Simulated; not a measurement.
**SiSO (1T monolayer (Janus)): the gap up the ladder of methods**

What gap does each level of theory give for SiSO (1T monolayer (Janus)), and in what time?

Program: an electronic-structure code. Level of theory: density functionals, hybrids and G0W0, plane waves, PAW. Results are calculated unless marked as measured.

### Step 1. The structure

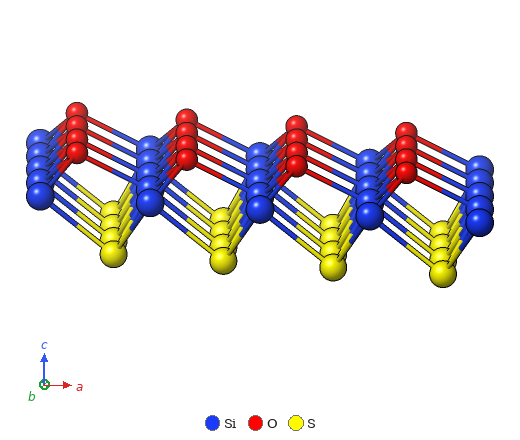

The starting structure, seen nearly edge on (silicon blue, oxygen red, sulfur yellow). 4×4×1 cells are drawn. Some periodic images of atoms are drawn too.

The cell holds 3 atoms: 1 Si, 1 O and 1 S. Cell: a = 2.982 Å, b = 2.982 Å, c = 27.700 Å, α = 90.0°, β = 90.0°, γ = 120.0°. Vacuum lies along c.

The structure was relaxed with PBEsol. The runs that relaxed it are not among those shown. The Coulomb interaction is cut off across the vacuum.

The logs state that the PAW files were generated under PBE.

### Step 2. PBEsol on the 9×9×1 mesh

Levels along a band path and on the mesh show where this functional puts the band edges.

This step: DFT, PBEsol, plane waves, PAW; PAW set soft_1.

input.yaml reads:

```yaml
crystal:
  lattice:
    - [2.9816107688, 0.0, 0.0]
    - [-1.4908053844, 2.58215067, 0.0]
    - [0.0, 0.0, 27.7]
  atoms:
    - { symbol: Si, position: [0.0, 0.0, 0.509127614] }
    - { symbol: O, position: [0.3333333333, 0.6666666667, 0.540403649] }
    - { symbol: S, position: [0.6666666667, 0.3333333333, 0.459596351] }
  periodic: [true, true, false]
kpoints:
  mp_grid: { grid: [9, 9, 1] }
  band_path:
    path:
      - [0, 0, 0]
      - [0.5, 0, 0]
      - [0.3333333333333, 0.3333333333333, 0]
      - [0, 0, 0]
    npoints: 10
hamiltonian:
  xc: pbesol
  pseudopotentials: { kind: paw, paw: { folder: soft_1 }, xc_functional: pbe }
scf:
  occupations: { method: fermi_dirac, width: 0.02 }
  n_extra_bands: 5
output:
  eigenvalues: true
  forces: true
  stress: true
  write_density: true
  write_potential: true
  elf: true
  volumetric_format: npy
```

Run with:

```sh
> dft run input.yaml --threads 4 --pin off --max-ram 17510MiB --backend cpu --events-out ev --progress --plain --runs-dir out
```

Numbers of over 12 decimals in the logs are rounded to 6 here.

Log:

```text
scf.n_extra_bands = 5 over 8 filled bands (N_el = 16.0): the run solves 13 bands
Engine: dft, aarch64-unknown-linux-gnu
Pseudopotentials: kind: paw
Pseudopotential: Si, paw, valence charge 4, recommended cutoff 420 eV (normal), soft_1/Si.paw
Pseudopotential: O, paw, valence charge 6, recommended cutoff 420 eV (normal), soft_1/O.paw
Pseudopotential: S, paw, valence charge 6, recommended cutoff 420 eV (normal), soft_1/S.paw
Functional definition: PBEsol
  exchange = pbesol_x
  correlation = pbesol_c
Crystal: 3 atoms, lattice volume = 213.261 Å³
Basis set: ecut = 420 eV, 4077 PW (Γ), exchange–correlation on 40×40×384 points (8 copies of the dense FFT grid, shifted against one another)
Bands: 13, of which v1, the nominal top of the filled ones, is band 8 counted from 1 (7 counted from 0)
Symmetry: 6 space group operations
Space group: P3m1 (ITA 156), of the structure as read, at distance tolerance 6.0e-5 Å
k-points: 12 of 81 (time reversal used)
Non-local potential: Si, projectors of the file, l = 0: 2, l = 1: 2, l = 2: 1
Non-local potential: O, projectors of the file, l = 0: 2, l = 1: 2, l = 2: 1
Non-local potential: S, projectors of the file, l = 0: 2, l = 1: 2, l = 2: 1
PAW form: soft (Blöchl's): semilocal exchange-correlation on the pseudo side does not see the compensation charge
PAW frozen core: Si, regenerated for the run's functional, and the local potential with it (the file was generated under x = pbe(κ = 0.804, μ = 0.219515), c = pbe(β = 0.066725))
PAW frozen core: O, regenerated for the run's functional, and the local potential with it (the file was generated under x = pbe(κ = 0.804, μ = 0.219515), c = pbe(β = 0.066725))
PAW frozen core: S, regenerated for the run's functional, and the local potential with it (the file was generated under x = pbe(κ = 0.804, μ = 0.219515), c = pbe(β = 0.066725))
PAW one-centre angular grid: Si, 110 points (default); XC on 64 Gauss nodes
PAW one-centre angular grid: O, 110 points (default); XC on 64 Gauss nodes
PAW one-centre angular grid: S, 110 points (default); XC on 64 Gauss nodes
Initial density: superposition of atomic densities (neutral atoms: chi_scale 0, normalization atom)
Initial wavefunctions: pseudopotential atomic-orbital guess
Functional: x = pbesol(κ = 0.804, μ = 0.123457), c = pbesol(β = 0.046)
SCF iter   1: F=—  HF=-2069.653359 eV  |F-HF|=—  |Δ(HF+E_count)|=         —  Δρ=4.44e-2  dr2=4.36e0  ethr=3.10e-3  ⟨swp⟩=17.0  Hψ=2257  notcnv=0
preconditioner: auto → none  [insulator: Δε(μ)=2.019 eV  Ē_g=12.838 eV  σ=0.020 eV  W_gap=1.00  n_scr=14 (ndim 8)  ℏωp=9.5 eV  f_vac=0.772  D(μ)=0.00/eV (n_scr^D=0)  ε∞_Penn≈1.5]
SCF iter   2: F=—  HF=-2069.181576 eV  |F-HF|=—  |Δ(HF+E_count)|=   4.72e-1  Δρ=3.82e-2  dr2=4.92e0  ethr=3.10e-3  ⟨swp⟩=5.7  Hψ=638  notcnv=0  defer=12
SCF iter   3: F=—  HF=-2068.677110 eV  |F-HF|=—  |Δ(HF+E_count)|=   5.04e-1  Δρ=1.43e-2  dr2=1.77e0  ethr=3.10e-3  ⟨swp⟩=5.8  Hψ=574  notcnv=0  defer=12
SCF iter   4: F=—  HF=-2068.435534 eV  |F-HF|=—  |Δ(HF+E_count)|=   2.42e-1  Δρ=7.42e-3  dr2=1.35e-1  ethr=3.10e-3  ⟨swp⟩=3.8  Hψ=346  notcnv=0  defer=9
SCF iter   5: F=—  HF=-2068.417500 eV  |F-HF|=—  |Δ(HF+E_count)|=   1.80e-2  Δρ=2.48e-3  dr2=5.96e-3  ethr=8.43e-4  ⟨swp⟩=4.0  Hψ=368  notcnv=0  defer=11
SCF iter   6: F=—  HF=-2068.417380 eV  |F-HF|=—  |Δ(HF+E_count)|=   1.20e-4  Δρ=5.84e-4  dr2=3.48e-4  ethr=3.72e-5  ⟨swp⟩=3.3  Hψ=388  notcnv=0  defer=11
SCF iter   7: F=—  HF=-2068.417437 eV  |F-HF|=—  |Δ(HF+E_count)|=   5.65e-5  Δρ=1.09e-4  dr2=1.20e-5  ethr=2.18e-6  ⟨swp⟩=3.0  Hψ=307  notcnv=0  defer=11
SCF iter   8: F=—  HF=-2068.417493 eV  |F-HF|=—  |Δ(HF+E_count)|=   5.67e-5  Δρ=1.50e-5  dr2=2.29e-7  ethr=7.52e-8  ⟨swp⟩=3.2  Hψ=316  notcnv=0  defer=11
SCF iter   9: F=-2068.417494 eV  HF=-2068.417494 eV  |F-HF|=6.58e-9  |Δ(HF+E_count)|=   1.81e-7  Δρ=3.47e-6  dr2=1.11e-8  ethr=6.25e-10  ⟨swp⟩=27.4  Hψ=2097  notcnv=0
SCF 1 converged in 9 iterations: F = -2068.417494 eV  dr2 = 1.11e-8
[...]
NSCF: frozen V_eff on 31 k-points
WARN: The output density's exchange-correlation potential varies sharply where the density is thin. Do not read a vacuum level from v_tot or v_xc, or from such a field of the output density. On a cell that repeats whose density bears no net charge and no dipole along the vacuum's axis use v_es (v_loc + v_h of the components); under efield.dipole_correction with no amplitude use v_es + v_field, which holds any externa [...]
SCF converged after 9 iterations
Free energy (F): -2068.417494 eV
Harris-Foulkes:  -2068.417494 eV  (|F-HF|=6.58e-9)
Internal energy: -2068.417494 eV  (E = F + TS)
E sigma→0 (E₀):  -2068.417494 eV
Fermi energy:    -4.785922 eV
--- Per-component energies (eV) ---
  E_band       = -215.163416
  E_kinetic    = 322.815004
  E_local      = -17492.470099  (includes V_loc(G=0)·N_el)
  E_nonlocal   = 107.317594
  E_hartree    = 8562.960790
  E_xc         = -217.153661
  E_vxc        = -224.579949  (∫ρ·V_xc dr)
  E_paw        = -1246.583706  (= ΣΔE_a)
  E_vpaw       = -54.166319  (= ΣTr[D̂ρ^β])
  E_aug_tail   = 0.000802  (compensation charges beyond the density's cutoff)
  E_ewald      = 7894.566984
  E_core_change = 0.128798  (= ΣΔE_core)
  E_smearing   = -0.000000  (= −TS)
  E_closure    = -0.000000  (closes the sum)
  Σ components = -2068.417494   (vs F -2068.417494, Δ=0.00e0)
--- Forces (eV/Å), atoms counted from 1 ---
  atom   1  Si     0.00000000    -0.00000000    -0.00043223
  atom   2  O      0.00000000     0.00000000     0.00009136
  atom   3  S      0.00000000    -0.00000000     0.00027295
  max |Σ_I F_I| component: 6.79e-5 eV/Å
--- 2D stress c σ (N/m, compression-positive) ---
        0.004395       0.000000       0.000000
        0.000000       0.004395       0.000000
        0.000000       0.000000       0.000000
  P = ½ c Tr σ = 0.0044 N/m
--- Band table (eV; the first three rows and the last of 12) ---
  k-point 0: bands = [... 4 lower, -10.1612, -8.4532, -5.3861, -5.3861, -4.1996, -0.5494 (-0.5549°), -0.0189, 0.4363, ... 1 higher]
  k-point 1: bands = [... 4 lower, -10.3199, -8.2665, -6.6796, -5.6530, -3.5941, -0.3507 (-0.3539°), 0.0023 (0.0001°), 0.3354, ... 1 higher]
  k-point 2: bands = [... 4 lower, -10.6899, -8.9220, -8.0048, -6.2149, -2.6246, -0.9863 (-0.9863°), 0.2166 (0.2160°), 1.0501, ... 1 higher]
  k-point 11: bands = [... 4 lower, -12.1940, -11.5200, -8.4983, -7.7120, -2.0045, 0.0858, 1.5504, 2.3872, ... 1 higher]
  ° read free of the cell's end (the report's vacuum.weakly_bound_levels)
```

Wall time 3.8 s (4 threads of Arm Neoverse V1, shared host); peak memory 0.42 GiB.

Reading the cycles: dr2 is the Hartree energy of the density residual (eV), the measure of convergence; HF is the Harris–Foulkes estimate of the energy, which meets the free energy F at convergence.

This step gave:

```
filled bands                    : 8
gap                             : 1.186 eV
valence top at                  : Γ
conduction bottom at            : Γ
least direct gap                : 1.186 eV
cell height                     : 27.70 Å
thickness between outer atoms   : 2.238 Å
ionisation potential (top face) : 5.589 eV
electron affinity (top face)    : 4.402 eV
```

Over mesh and path the gap is 1.186 eV, direct, at k = Γ. The program's warnings for this run: xc potential rough in thin density.

### Step 3. PBEsol+SOC on the 9×9×1 mesh

This run has two-component orbitals with spin-orbit coupling.

This step: DFT, PBEsol with spin-orbit coupling, plane waves, PAW; PAW set soft_1.

input.yaml, the sections that differ from step 2:

```yaml
hamiltonian:
  xc: pbesol
  pseudopotentials: { kind: paw_fr, paw: { folder: soft_1 }, xc_functional: pbe }
scf:
  occupations: { method: fermi_dirac, width: 0.02 }
  n_extra_bands: 10
magnetization:
  noncollinear: true
  spin_orbit: true
output:
  eigenvalues: true
  forces: true
  stress: true
# crystal, kpoints: as in step 2
```

Log:

```text
[...]
non-collinear run that drives no moment, with spin-orbit: no starting moment large enough to seed its density (crystal.atoms[].spin), no starting occupations that ask for one, no magnetisation constraint and no magnetic field, so the semilocal B_xc is pinned to zero
Crystal: 3 atoms, lattice volume = 213.261 Å³
Basis set: ecut = 420 eV, 4077 PW (Γ), exchange–correlation on 40×40×384 points (8 copies of the dense FFT grid, shifted against one another)
Bands: 26, of which v1, the nominal top of the filled ones, is band 16 counted from 1 (15 counted from 0)
Symmetry: 6 space group operations + 6 with time reversal
[...]
k-points: 12 of 81 (time reversal used)
Projection manifold: j_resolved (fully-relativistic pseudo-atomic orbitals)
[...]
atom   2  O      0.00000000     0.00000000     0.00002741
  atom   3  S      0.00000000    -0.00000000    -0.00005186
  max |Σ_I F_I| component: 7.48e-5 eV/Å
--- 2D stress c σ (N/m, compression-positive) ---
        0.004769      -0.000000       0.000000
        0.000000       0.004769       0.000000
        0.000000       0.000000       0.000000
  P = ½ c Tr σ = 0.0048 N/m
--- Band table (eV; the first three rows and the last of 12) ---
  k-point 0: bands = [... 12 lower, -5.4215, -5.4215, -5.3511, -5.3511, -4.1993, -4.1993, -0.5495 (-0.5550°), -0.5495 (-0.5550°), ... 6 higher]
  k-point 1: bands = [... 12 lower, -6.6825, -6.6783, -5.6525, -5.6522, -3.5966, -3.5913, -0.3523 (-0.3555°), -0.3495 (-0.3528°), ... 6 higher]
  k-point 2: bands = [... 12 lower, -8.0072, -8.0024, -6.2148, -6.2146, -2.6285, -2.6207, -0.9933 (-0.9933°), -0.9795 (-0.9795°), ... 6 higher]
  k-point 11: bands = [... 12 lower, -8.5083, -8.4884, -7.7137, -7.7102, -2.0085, -2.0007, 0.0797, 0.0916, ... 6 higher]
  ° read free of the cell's end (the report's vacuum.weakly_bound_levels)
[key lines of the parts left out:]
SCF converged after 9 iterations
Magnetization: |M| = 0.0000 μB,  M = (+0.0000, +0.0000, +0.0000) μB
Free energy (F): -2068.426560 eV
Fermi energy:    -4.774935 eV
```

Elapsed: 15 s, on 4 threads; peak memory 0.79 GiB; 57 s of CPU time.

This step gave:

```
filled bands                    : 16
gap                             : 1.152 eV
valence top at                  : Γ
conduction bottom at            : Γ
least direct gap                : 1.152 eV
cell height                     : 27.70 Å
thickness between outer atoms   : 2.238 Å
ionisation potential (top face) : 5.554 eV
electron affinity (top face)    : 4.402 eV
```

Over mesh and path the gap is 1.152 eV, direct, at k = Γ. PBEsol+SOC against PBEsol: 1.152 − 1.186 = −0.034 eV, with the same mesh, set of files (read in its fully relativistic form for the spin-orbit run) and cutoff, and both edges at the same k points.

### Step 4. r2SCAN on the 9×9×1 mesh

r2SCAN is a meta-GGA: it depends on the kinetic-energy density as well as on the density and its gradient.

This step: DFT, r2SCAN, plane waves, PAW; PAW set soft_1.

input.yaml, the sections that differ from step 3:

```yaml
kpoints:
  mp_grid: { grid: [9, 9, 1] }
  band_path:
    path: [[0.0, 0.0, 0.0], [0.5, 0.0, 0.0], [0.3333333333, 0.3333333333, 0.0]]
    npoints: 1
hamiltonian:
  xc: r2scan
  pseudopotentials: { kind: paw, paw: { folder: soft_1 } }
scf:
  occupations: { method: fixed }
  n_extra_bands: 5
# crystal, output: as in step 3
# magnetization: removed
```

Log:

```text
[...]
Crystal: 3 atoms, lattice volume = 213.261 Å³
Basis set: ecut = 500 eV, 5513 PW (Γ), exchange–correlation on 96×96×864 points (64 copies of the dense FFT grid, shifted against one another)
Bands: 13, of which v1, the nominal top of the filled ones, is band 8 counted from 1 (7 counted from 0)
Symmetry: 6 space group operations
[...]
k-points: 12 of 81 (time reversal used)
[...]
k-point 1: bands = [... 4 lower, -10.7225, -8.6091, -6.8814, -5.8557, -3.2081, 0.0173 (-0.0029°), 0.3615, 0.5793, ... 1 higher]
  k-point 2: bands = [... 4 lower, -11.0950, -9.1991, -8.3438, -6.4440, -2.2145, -0.5948 (-0.5948°), 0.6467 (0.6429°), 1.2940, ... 1 higher]
  k-point 11: bands = [... 4 lower, -12.5705, -11.9077, -8.8457, -8.0149, -1.6548, 0.4619, 2.1940, 2.9885, ... 1 higher]
  ° read free of the cell's end (the report's vacuum.weakly_bound_levels)
[key lines of the parts left out:]
SCF converged after 10 iterations
Free energy (F): -2114.486014 eV
Fermi energy:    -5.576621 eV
P = ½ c Tr σ = 0.3184 N/m
```

It took 5.6 s on 4 threads; peak memory 0.86 GiB; 21 s of CPU time.

This step gave:

```yaml
gap: 1.756 eV
valence_top_at: Γ
conduction_bottom_at: Γ
least_direct_gap: 1.756 eV
ionisation_potential_top_face: 5.749 eV
electron_affinity_top_face: 3.993 eV
```

Over mesh and listed points the gap is 1.756 eV, direct, at k = Γ. r2SCAN against PBEsol: 1.756 − 1.186 = +0.570 eV. The runs also differ in plane-wave cutoff (420 eV and 500 eV), so how much of this comes from the functional alone is not known.

### Step 5. HSE06 on the 6×6×1 mesh

HSE06 mixes in a quarter of exact exchange at short range.

This step: DFT, HSE06, plane waves, PAW; PAW set soft_1.

Edit input.yaml of step 4 so:

```diff
@@ -11,3 +11,3 @@
 kpoints:
-  mp_grid: { grid: [9, 9, 1] }
+  mp_grid: { grid: [6, 6, 1] }
   band_path:
@@ -16,3 +16,3 @@
 hamiltonian:
-  xc: r2scan
+  xc: hse06
   pseudopotentials: { kind: paw, paw: { folder: soft_1 } }
@@ -21,5 +21,4 @@
   n_extra_bands: 5
+  convergence: { dr2_threshold: 1.0e-10 }
 output:
   eigenvalues: true
-  forces: true
-  stress: true
```

Log:

```text
[...]
davidson cushion auto → on  (no smearing: the cushion is to keep the highest requested band from converging to the state above it; pin scf.eigensolver.cushion to override)
Crystal: 3 atoms, lattice volume = 213.261 Å³
Basis set: ecut = 420 eV, 4077 PW (Γ)
Bands: 13, of which v1, the nominal top of the filled ones, is band 8 counted from 1 (7 counted from 0)
Symmetry: 6 space group operations
[...]
k-points: 7 of 36 (time reversal used)
[...]
k-point 0: bands = [... 4 lower, -11.2671, -9.4994, -5.9666, -5.9666, -3.6682, -0.4785, 0.0469, 0.4268, ... 1 higher]
  k-point 1: bands = [... 4 lower, -11.6179, -9.1877, -8.5061, -6.5425, -2.4314, -0.0989, 0.2067, 0.7207, ... 1 higher]
  k-point 2: bands = [... 4 lower, -12.2334, -11.1216, -8.9092, -7.4285, -2.6196, 0.1251, 0.7598, 2.2316, ... 1 higher]
  k-point 6: bands = [... 4 lower, -13.4761, -12.6561, -9.5843, -8.5071, -1.3576, 0.7544, 2.5270, 3.2684, ... 1 higher]
  the weakly bound empty levels are not read free of the cell's end (exact_exchange)
[key lines of the parts left out:]
Free energy (F): -2107.001688 eV
Fermi energy:    -5.966599 eV
```

Run time: 35 s. Hardware: 4 threads; peak memory 1.1 GiB.

Numbers from this step:

```yaml
gap: 2.298 eV
valence_top_at: Γ
conduction_bottom_at: Γ
least_direct_gap: 2.298 eV
ionisation_potential_top_face: 6.177 eV
electron_affinity_top_face: 3.879 eV
exact_exchange_fraction: 0.25
```

Over mesh and listed points the gap is 2.298 eV, direct, at k = Γ. HSE06 against PBEsol: 2.298 − 1.186 = +1.112 eV. The runs also differ in mesh (9×9×1 and 6×6×1), so how much of this comes from the functional alone is not known.

### Step 6. PBE0 on the 6×6×1 mesh

PBE0 mixes in a quarter of exact exchange at all distances.

This step: DFT, PBE0, plane waves, PAW; PAW set soft_1.

Edit input.yaml of step 5 so:

```diff
@@ -16,3 +16,3 @@
 hamiltonian:
-  xc: hse06
+  xc: pbe0
   pseudopotentials: { kind: paw, paw: { folder: soft_1 } }
@@ -21,3 +21,2 @@
   n_extra_bands: 5
-  convergence: { dr2_threshold: 1.0e-10 }
 output:
```

Log:

```text
[...]
Crystal: 3 atoms, lattice volume = 213.261 Å³
Basis set: ecut = 420 eV, 4077 PW (Γ)
Bands: 13, of which v1, the nominal top of the filled ones, is band 8 counted from 1 (7 counted from 0)
Symmetry: 6 space group operations
[...]
k-points: 7 of 36 (time reversal used)
[...]
k-point 0: bands = [... 4 lower, -11.6596, -9.9055, -6.3421, -6.3421, -3.3114, -0.2964, 0.1995, 0.5307, ... 1 higher]
  k-point 1: bands = [... 4 lower, -12.0142, -9.5905, -8.9045, -6.9202, -2.0627, 0.1753, 0.4832, 0.8649, ... 1 higher]
  k-point 2: bands = [... 4 lower, -12.6337, -11.5356, -9.3092, -7.8120, -2.2571, 0.4897, 1.1150, 2.4086, ... 1 higher]
  k-point 6: bands = [... 4 lower, -13.9029, -13.0748, -9.9897, -8.9006, -0.9806, 1.1273, 2.9172, 3.6519, ... 1 higher]
  the weakly bound empty levels are not read free of the cell's end (exact_exchange)
[key lines of the parts left out:]
Free energy (F): -2107.460639 eV
Fermi energy:    -6.342112 eV
```

Run time: 38 s. Hardware: 4 threads; peak memory 1.1 GiB; 2.2 min of CPU time.

This step gave:

```yaml
gap: 3.031 eV
valence_top_at: Γ
conduction_bottom_at: Γ
least_direct_gap: 3.031 eV
ionisation_potential_top_face: 6.557 eV
electron_affinity_top_face: 3.527 eV
exact_exchange_fraction: 0.25
```

Over mesh and listed points the gap is 3.031 eV, direct, at k = Γ. PBE0 against HSE06: 3.031 − 2.298 = +0.733 eV, with the same mesh, files and cutoff, and both edges at the same k points.

[end of part 1 of 2]

[Paths, hosts, dates, memory and timing lines, banners, echoed tables and standing remarks are left out of the program output.]

[Logs are printed without paths, hosts, clocks, repeated set-up lines and the standing remarks that a program may print on its own settings, such as how far it seeks lower states.]

[Runs of the session that timed out or met a known fault of the program may be left out.]

[Cells called generated may have been cut or substituted from an entry of the Crystallography Open Database or the Materials Project.]

[Hosts, paths, dates, database ids (printed as entryN), source tags and the programs' standing remarks are cut or masked in the printed files.]
